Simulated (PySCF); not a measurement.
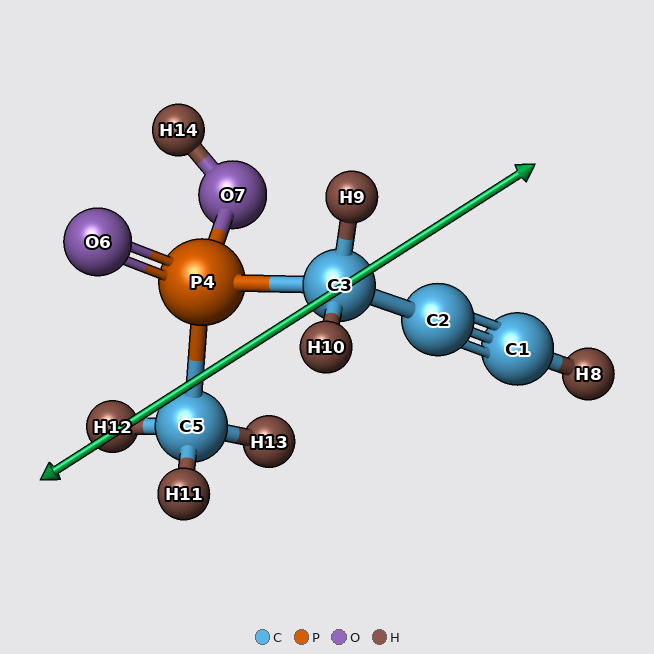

The double arrow shows the direction of the transition dipole to excited singlet state 7 (its length means nothing). The computed structure is the end point of a GFN2-xTB optimisation. No frequency run is at hand to confirm it as a minimum. Level of theory: TDDFT ωB97X-D/def2-SVPD, vertical, gas phase, core orbitals frozen in the response (PySCF 2.14.0).

Where does the transition lie, and how strong is it?

Answer. 8.09 eV (153 nm), oscillator strength 0.085, of mixed character, with the largest part HOMO−2 → LUMO (weight 0.36); transition dipole 1.66 D.

The geometry is semi-empirical. Around P such bond lengths and angles can be off by a tenth of an ångström or more and by several degrees, and values that hang on the shape move with them.

The TDDFT wB97X-D/def2-SVPD run behind this (14 atoms in its input) took 35 s on one thread of Arm Neoverse V2, with a peak memory of 0.85 GiB. The host was shared, so the time is rough.
